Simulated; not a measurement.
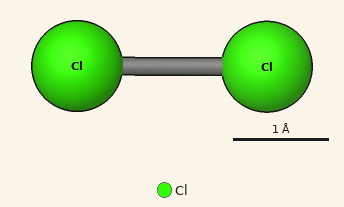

**Figure 1.** The input geometry (ball-and-stick view of the molecule without its box, seen on its broad side). Bond lengths as drawn: Cl–Cl 2.00 Å.

Run report: Cl, single-point calculation

- system: Cl (Pmmm, 2 atoms in the cell)
- method: DFT, PBE, norm-conserving pseudopotentials, the program's default files, scalar-relativistic, no spin polarisation

It belongs to a series of runs on one base structure; here: norm-conserving files.

Input
```yaml
crystal:
  lattice:
    - [9.0, 0.0, 0.0]
    - [0.0, 9.2, 0.0]
    - [0.0, 0.0, 11.0]
  atoms:
    - { symbol: Cl, position: [0.5, 0.5, 0.4089164464] }
    - { symbol: Cl, position: [0.5, 0.5, 0.5910835536] }
kpoints:
  mp_grid: { grid: [1, 1, 1] }
scf:
  occupations: { method: fermi_dirac, width: 0.01 }
hamiltonian:
  xc: pbe
  pseudopotentials: { kind: nc }
output:
  forces: true
  stress: true
  eigenvalues: true
```

Launch command:
```bash
dft run input.yaml --threads 4 --pin off --max-ram 10240MiB --backend cpu --events-out ev --progress --plain --runs-dir out
```

Log
```
Engine: dft, x86_64-unknown-linux-gnu
Pseudopotentials: kind: nc
Pseudopotential: Cl, nc, valence charge 7, recommended cutoff 789.130201 eV (normal), Cl.nc.paw (PseudoDojo's, or run here from an input of PseudoDojo's: the run reads no file of this project's for it)
Functional definition: PBE
  parameter kappa = 0.804
  parameter beta = 0.06672455060314922
  exchange = pbe_x(kappa = kappa, mu = beta*pi^2/3)
  correlation = pbe_c(beta = beta)
Crystal: 2 atoms, lattice volume = 910.800 Å³
Basis set: ecut = 789.130201 eV, 45873 PW (Γ), exchange–correlation on 180×180×216 points (8 copies of the dense FFT grid, shifted against one another)
Bands: 11, of which v1, the nominal top of the filled ones, is band 7 counted from 1 (6 counted from 0)
Symmetry: 8 space group operations
Space group: Pmmm (ITA 47), of the structure as read, at distance tolerance 9.7e-5 Å
k-points: 1
Non-local potential: Cl, projectors of the file, l = 0: 2, l = 1: 2, l = 2: 2
Initial density: superposition of atomic densities (neutral atoms: chi_scale 0, normalization atom)
Initial wavefunctions: pseudopotential atomic-orbital guess
Functional: x = pbe(κ = 0.804, μ = 0.2195149727645171), c = pbe(β = 0.06672455060314922)
SCF iter   1: F=—  HF=-892.645701 eV  |F-HF|=—  |Δ(HF+E_count)|=         —  Δρ=1.27e-2  dr2=8.26e-1  ethr=3.10e-3  ⟨swp⟩=7.0  Hψ=95  notcnv=0
preconditioner: auto → Resta (q_TF=auto, 1.360 Å⁻¹)  ε∞=1.2  [insulator: Δε(μ)=3.471 eV  Ē_g=8.477 eV  σ=0.010 eV  W_gap=1.00  n_scr=36 (ndim 8)  ℏωp=3.9 eV  f_vac=0.865  D(μ)=0.00/eV (n_scr^D=0)  ε∞_Penn≈1.2  vacuum switching on, ρ_ref=5.2e-3 e/Å³]
SCF iter   2: F=—  HF=-892.379448 eV  |F-HF|=—  |Δ(HF+E_count)|=   2.66e-1  Δρ=5.05e-3  dr2=1.29e-1  ethr=3.10e-3  ⟨swp⟩=4.0  Hψ=26  notcnv=0
SCF iter   3: F=—  HF=-892.337231 eV  |F-HF|=—  |Δ(HF+E_count)|=   4.22e-2  Δρ=1.28e-3  dr2=1.80e-2  ethr=9.24e-4  ⟨swp⟩=3.0  Hψ=18  notcnv=0
SCF iter   4: F=—  HF=-892.331486 eV  |F-HF|=—  |Δ(HF+E_count)|=   5.75e-3  Δρ=2.87e-4  dr2=3.72e-4  ethr=1.28e-4  ⟨swp⟩=3.0  Hψ=34  notcnv=0
SCF iter   5: F=—  HF=-892.331460 eV  |F-HF|=—  |Δ(HF+E_count)|=   2.59e-5  Δρ=6.36e-5  dr2=2.48e-5  ethr=2.66e-6  ⟨swp⟩=2.0  Hψ=19  notcnv=0
SCF iter   6: F=—  HF=-892.331532 eV  |F-HF|=—  |Δ(HF+E_count)|=   7.21e-5  Δρ=2.80e-5  dr2=5.44e-6  ethr=1.77e-7  ⟨swp⟩=2.0  Hψ=17  notcnv=0
SCF iter   7: F=-892.331530 eV  HF=-892.331530 eV  |F-HF|=6.15e-8  |Δ(HF+E_count)|=   1.73e-6  Δρ=3.11e-6  dr2=9.14e-8  ethr=7.14e-10  ⟨swp⟩=6.0  Hψ=77  notcnv=0
SCF 1 converged in 7 iterations: F = -892.331530 eV  dr2 = 9.14e-8
```

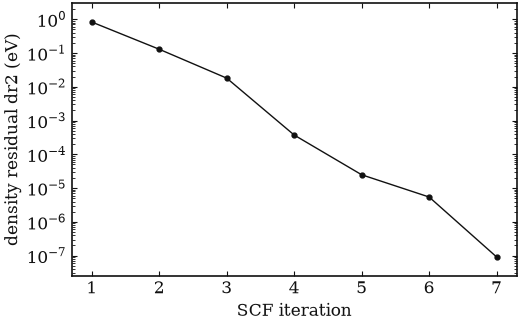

**Figure 2.** Convergence of the self-consistent field: density residual dr2 against the SCF iteration. The residual falls at every step.

```
SCF converged after 7 iterations
Free energy (F): -892.331530 eV
Harris-Foulkes:  -892.331530 eV  (|F-HF|=6.15e-8)
Internal energy: -892.331530 eV  (E = F + TS)
E sigma→0 (E₀):  -892.331530 eV
Fermi energy:    -5.368623 eV
--- Per-component energies (eV) ---
  E_band       = -171.876930
  E_kinetic    = 300.944798
  E_local      = -1656.903973  (includes V_loc(G=0)·N_el)
  E_nonlocal   = 120.367020
  E_hartree    = 637.472999
  E_xc         = -241.748674
  E_vxc        = -211.233744  (∫ρ·V_xc dr)
  E_ewald      = -52.463700
  E_smearing   = -0.000000  (= −TS)
  E_closure    = -0.000000  (closes the sum)
  Σ components = -892.331530   (vs F -892.331530, Δ=0.00e0)
--- Forces (eV/Å), atoms counted from 1 ---
  atom   1  Cl     0.00000000     0.00000000     0.02076014
  atom   2  Cl     0.00000000     0.00000000    -0.02076014
  max |Σ_I F_I| component: 0.00e0 eV/Å
--- Stress (GPa, compression-positive) ---
        0.000943       0.000000       0.000000
        0.000000       0.000713       0.000000
        0.000000       0.000000      -0.007061
  P = ⅓ Tr σ = -0.0018 GPa (-0.018 kbar)
--- Band table (eV) ---
  k-point 0: bands = ["-23.0227", "-18.8482", "-11.5042", "-9.4471", "-9.4470", "-6.8346", "-6.8346", "-3.9096", "-0.2426", "0.9840", "1.0644"]
```

Summary

```csv
quantity,value
outcome,converged
space group (tolerance 0.01 Å),Pmmm (47)
electrons treated,14
free energy,−892.3315 eV
Fermi energy,−5.369 eV
gap on the k-point mesh,2.93 eV
pressure,0.00 GPa
largest force (length of the vector),0.021 eV/Å
hardware,"4 threads of Intel Xeon (Granite Rapids), 144 GiB of memory available, shared host"
wall time,1.9 s (CPU time 5.6 s)
peak memory,1.1 GiB
```
